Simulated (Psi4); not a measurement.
# C2H4BrCl (1-bromo-1-chloroethane): wB97X-V/cc-pVDZ

What is the vertical ionisation energy of C2H4BrCl (1-bromo-1-chloroethane) at wB97X-V/cc-pVDZ? 

The results are computed with Psi4 1.11.

2 further runs of the same task are left out: 2 set aside as unsound or not needed.

## Step 1: The structure to begin with

C2H4BrCl: 8 atoms, total charge 0, spin state singlet. SMILES: `CC(Cl)Br`. The shape is that of a PBE0-D4/def2-TZVP optimisation.

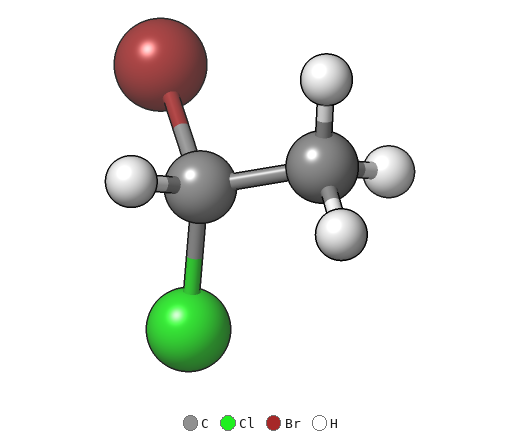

Viewed from a chosen angle; carbon grey, chlorine green, bromine red, hydrogen white.

## Step 2: A single-point energy at wB97X-V/cc-pVDZ

The input, input.json:

```json
{
  "schema_name": "qcschema_input",
  "schema_version": 1,
  "molecule": {
    "schema_name": "qcschema_molecule",
    "schema_version": 2,
    "symbols": ["C", "C", "Cl", "Br", "H", "H", "H", "H"],
    "geometry": [0.31237173, 1.53540248, 0.04308576, -0.17309891, -1.25704582, 0.2193972, 2.47195074, -3.015247, -0.83034566, -3.17984215, -2.17412991, -1.69659611, 0.66593949, 2.08947018, -1.90900133, -1.32186342, 2.57588568, 0.74946538, 1.96437031, 2.01690469, 1.18296855, -0.56616195, -1.87895469, 2.13557949],
    "molecular_charge": 0,
    "molecular_multiplicity": 1,
    "fix_symmetry": "c1"
  },
  "driver": "energy",
  "model": {
    "method": "wb97x-v",
    "basis": "cc-pVDZ"
  },
  "keywords": {
    "puream": true,
    "e_convergence": 1e-09,
    "d_convergence": 1e-08,
    "scf_type": "pk",
    "dft_radial_points": 99,
    "dft_spherical_points": 590
  }
}
```

Command:

```sh
psi4 --qcschema input.json -n 1 --memory 1600MB
```

stdout:

```text
[...]
  Running in c1 symmetry.
[...]
  Nuclear repulsion =  318.354949803344539
[...]
  Multiplicity = 1
[...]
  Nalpha       = 34
  Nbeta        = 34
[...]
    Number of basis functions: 93
[...]
   @RKS iter   1: -3112.45994055632445   -1.49359e+00   6.97237e-03 ADIIS/DIIS
[...]
   @RKS iter  12: -3112.63042737078331   -5.45697e-12   5.14871e-09 DIIS
[...]
    Orbital Energies [Eh]
    ---------------------
    Doubly Occupied:
       1A   -482.678793     2A   -101.533162     3A    -62.557553
       4A    -56.364431     5A    -56.360799     6A    -56.360745
       7A    -10.403847     8A    -10.304839     9A     -9.562869
      10A     -8.812641    11A     -7.318717    12A     -7.308006
      13A     -7.307740    14A     -6.643957    15A     -6.630252
      16A     -6.630047    17A     -2.761356    18A     -2.757617
      19A     -2.757456    20A     -2.746736    21A     -2.746736
      22A     -1.029840    23A     -0.921586    24A     -0.872727
      25A     -0.736746    26A     -0.603943    27A     -0.575193
      28A     -0.546044    29A     -0.499177    30A     -0.485028
      31A     -0.418861    32A     -0.415390    33A     -0.387300
      34A     -0.383508
[...]
  @RKS Final Energy: -3112.63042737078331
   => Energetics <=
    Nuclear Repulsion Energy =            318.3549498033445389
    One-Electron Energy =               -4956.4055449142078942
    Two-Electron Energy =                1626.3570265227444906
    DFT Exchange-Correlation Energy =    -101.2134787045584261
    Empirical Dispersion Energy =           0.0000000000000000
    VV10 Nonlocal Energy =                  0.2766199218938001
    Total Energy =                      -3112.6304273707837638
[...]
 Multipole Moments:
 ------------------------------------------------------------------------------------
     Multipole            Electronic (a.u.)      Nuclear  (a.u.)        Total (a.u.)
 ------------------------------------------------------------------------------------
 L = 1.  Multiply by 2.5417464519 to convert [e a0] to [Debye]
 Dipole X            :         -9.9278832            9.9704151            0.0425320
 Dipole Y            :         -7.3173968            7.9326166            0.6152197
 Dipole Z            :         -5.2393965            5.7524127            0.5130162
 Magnitude           :                                                    0.8021783
[...]
```

The result, in JSON:

```text
{
 "driver": "energy",
 "model": {
  "method": "wb97x-v",
  "basis": "cc-pVDZ"
 },
 "success": true,
 "return_result": -3112.6304273707833,
 "properties": {
  "calcinfo_nbasis": 93,
  "calcinfo_nmo": 93,
  "calcinfo_nalpha": 34,
  "calcinfo_nbeta": 34,
  "calcinfo_natom": 8,
  "nuclear_repulsion_energy": 318.35494980334454,
  "return_energy": -3112.6304273707833,
  "scf_one_electron_energy": -4956.405544914208,
  "scf_two_electron_energy": 1626.3570265227445,
  "scf_vv10_energy": 0.27661992189380014,
  "scf_xc_energy": -101.21347870455843,
  "scf_dipole_moment": [0.042531957939905496, 0.615219741380856, 0.5130162294555722],
  "scf_total_energy": -3112.6304273707833,
  "scf_iterations": 12
 }
}
```

Wall time 2.9 min (1 thread of Intel Xeon Platinum 8375C at 2.90GHz (Ice Lake), shared host); peak memory 1.2 GiB.

## Step 3: The doublet cation, same level

The input, c2h4brcl.py:

```python
import psi4

psi4.set_memory(1600000000)
psi4.set_num_threads(1)
psi4.core.set_output_file('output.dat', False)

geom = psi4.geometry("""
1 2
C      0.31237173     1.53540248     0.04308576
C     -0.17309891    -1.25704582     0.21939720
Cl     2.47195074    -3.01524700    -0.83034566
Br    -3.17984215    -2.17412991    -1.69659611
H      0.66593949     2.08947018    -1.90900133
H     -1.32186342     2.57588568     0.74946538
H      1.96437031     2.01690469     1.18296855
H     -0.56616195    -1.87895469     2.13557949
units au
symmetry c1
""")

psi4.set_options({
    'reference': 'uks',
    'puream': True,
    'e_convergence': 1e-09,
    'd_convergence': 1e-08,
    'scf_type': 'pk',
    'dft_radial_points': 99,
    'dft_spherical_points': 590,
    'maxiter': 200,
})

e = psi4.energy('wb97x-v/cc-pVDZ')
print('E =', round(e, 9))
```

Command:

```sh
python c2h4brcl.py
```

output.dat:

```text
[...]
  Running in c1 symmetry.
[...]
  Nuclear repulsion =  318.354949803344539
[...]
  Multiplicity = 2
[...]
  Nalpha       = 34
  Nbeta        = 33
[...]
    Number of basis functions: 93
[...]
   @UKS iter   1: -3112.02577471575478   -1.05942e+00   7.20322e-03 DIIS/ADIIS
[...]
   @UKS iter  45: -3112.23572058432728   -2.72848e-12   8.51963e-09 DIIS
[...]
   @S^2 Observed:                7.525834305E-01
[...]
    Orbital Energies [Eh]
    ---------------------
    Alpha Occupied:
       1A   -483.012774     2A   -101.737520     3A    -62.889837
       4A    -56.698588     5A    -56.694775     6A    -56.691486
       7A    -10.636569     8A    -10.498150     9A     -9.766486
      10A     -9.145500    11A     -7.523134    12A     -7.511426
      13A     -7.510964    14A     -6.977912    15A     -6.968951
      16A     -6.956595    17A     -3.096181    18A     -3.095305
      19A     -3.085681    20A     -3.079585    21A     -3.077792
      22A     -1.274072    23A     -1.188135    24A     -1.090168
      25A     -0.960210    26A     -0.831734    27A     -0.794152
      28A     -0.765505    29A     -0.722126    30A     -0.701337
      31A     -0.688117    32A     -0.671491    33A     -0.614956
      34A     -0.611858
[...]
  @UKS Final Energy: -3112.23572058432728
   => Energetics <=
    Nuclear Repulsion Energy =            318.3549498033445389
    One-Electron Energy =               -4938.2879689160508860
    Two-Electron Energy =                1608.4679992729127207
    DFT Exchange-Correlation Energy =    -101.0450893420858307
    Empirical Dispersion Energy =           0.0000000000000000
    VV10 Nonlocal Energy =                  0.2743885975517226
    Total Energy =                      -3112.2357205843277370
[...]
 Multipole Moments:
 ------------------------------------------------------------------------------------
     Multipole            Electronic (a.u.)      Nuclear  (a.u.)        Total (a.u.)
 ------------------------------------------------------------------------------------
 L = 1.  Multiply by 2.5417464519 to convert [e a0] to [Debye]
 Dipole X            :        -10.4302050            9.9704151           -0.4597899
 Dipole Y            :         -7.1947852            7.9326166            0.7378313
 Dipole Z            :         -5.2306836            5.7524127            0.5217291
 Magnitude           :                                                    1.0139049
[...]
```

The script printed:

```text
E = -3112.235720584
```

Run time: 8.8 min. Hardware: 1 thread of Intel Xeon Platinum 8375C at 2.90GHz (Ice Lake), shared host; peak memory 1.2 GiB.

## Step 4: What came out

Level: wB97X-V/cc-pVDZ.

```
                                          quantity           value
                    singlet C2H4BrCl: total energy  -3112.63043 Eh
                   singlet C2H4BrCl: dipole moment          2.04 D
                     singlet C2H4BrCl: HOMO energy       -10.44 eV
                     singlet C2H4BrCl: LUMO energy         1.94 eV
                   singlet C2H4BrCl: HOMO–LUMO gap        12.38 eV
                      doublet cation: total energy  -3112.23572 Eh
doublet cation: HOMO energy (highest over α and β)       -16.46 eV
 doublet cation: LUMO energy (lowest over α and β)       -10.92 eV
                              doublet cation: ⟨S²⟩           0.753
vertical ionisation energy (to the doublet cation)       10.741 eV
```

What this shows: The vertical ionisation energy comes to 10.74 eV (1036 kJ/mol). The negative HOMO energy of the first species, 10.44 eV, lies 0.30 eV below that difference.
